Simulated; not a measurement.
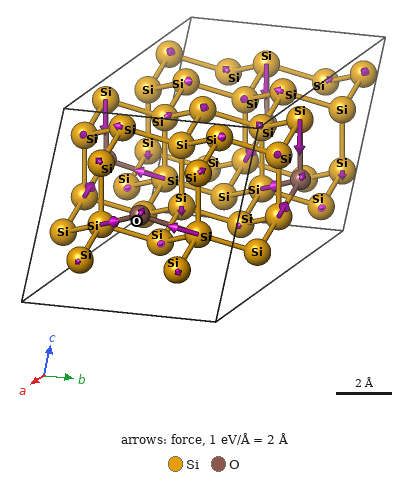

Starting geometry of a defect cell of composition Si16O with the computed forces as purple arrows. Style: ball-and-stick. Shown: the conventional cell (2 times the calculation's cell) (origin shifted), slightly off an axis. Lengths and directions refer to the drawn axes.

It is an interstitial O in diamond Si. The run was meant to prepare an end point of a later path (interstitial hop) calculation, from a guessed geometry; whether the relaxed structure still is that end point isn't judged here.

The calculation used DFT PBE, scalar-relativistic, plane waves, PAW.

Input
```yaml
crystal:
  lattice:
    - [0.0, 5.43, 5.43]
    - [5.43, 0.0, 5.43]
    - [5.43, 5.43, 0.0]
  atoms:
    - { symbol: Si, position: [0.0, 0.0, 0.0] }
    - { symbol: Si, position: [0.125, 0.125, 0.125] }
    - { symbol: Si, position: [0.0, 0.0, 0.5] }
    - { symbol: Si, position: [0.125, 0.125, 0.625] }
    - { symbol: Si, position: [0.0, 0.5, 0.0] }
    - { symbol: Si, position: [0.125, 0.625, 0.125] }
    - { symbol: Si, position: [0.0, 0.5, 0.5] }
    - { symbol: Si, position: [0.125, 0.625, 0.625] }
    - { symbol: Si, position: [0.5, 0.0, 0.0] }
    - { symbol: Si, position: [0.625, 0.125, 0.125] }
    - { symbol: Si, position: [0.5, 0.0, 0.5] }
    - { symbol: Si, position: [0.625, 0.125, 0.625] }
    - { symbol: Si, position: [0.5, 0.5, 0.0] }
    - { symbol: Si, position: [0.625, 0.625, 0.125] }
    - { symbol: Si, position: [0.5, 0.5, 0.5] }
    - { symbol: Si, position: [0.625, 0.625, 0.625] }
    - { symbol: O, position: [0.3826843, 0.8726851, 0.8762801], spin: 1.0 }
magnetization:
  spin_polarized: true
basis:
  ecutwfc: 420.0
kpoints:
  mp_grid: { grid: [2, 2, 2] }
hamiltonian:
  xc: pbe
scf:
  occupations: { method: fermi_dirac, width: 0.05 }
  lower_state_search: "off"
relax:
  f_tol: 0.03
  max_steps: 60
  adjacent_minimum: "off"
output:
  write_density: true
  write_potential: true
  elf: true
  volumetric_format: npy
```

Run as
```bash
dft run input.yaml --threads 2 --pin off --max-ram 5120MiB --backend cpu --events-out ev --progress --plain --runs-dir out
```

Is this structure relaxed? If not, where do the atoms go?

It isn't relaxed: the largest force vector, on Si9, is 0.70 eV/Å. The final displacements have little in common with the starting forces (cosine between the two patterns 0.08). O17 moves most: 1.38 Å along [0 1 3]. Largest moves by element: O 1.38 Å, Si 0.38 Å. The cell doesn't change. Some distances before and after: Si1–O17 2.400 → 3.533 Å, Si14–O17 2.666 → 1.664 Å, Si11–O17 2.360 → 3.071 Å, Si9–O17 2.310 → 1.664 Å. New near contacts form: Si14–O17 (2.67 → 1.66 Å). Among the angles between lasting bonds that change: Si9–Si10–Si13 109.5° → 92.3°, Si12–Si15–Si14 109.5° → 92.7°, Si14–Si15–Si16 109.5° → 121.5°. After 16 geometry steps the energy has fallen by 3.455 eV per cell of the calculation. The largest force component goes from 0.41 to 0.025 eV/Å. The program noted that the starting moments weren't kept. The run took 79 s on 2 threads of AMD EPYC 9R45 (Zen 5) (shared host), peak memory 0.86 GiB.

Limits of the set-up: the periodic images lie only 7.7 Å apart, so the values are limited by the cell's size.
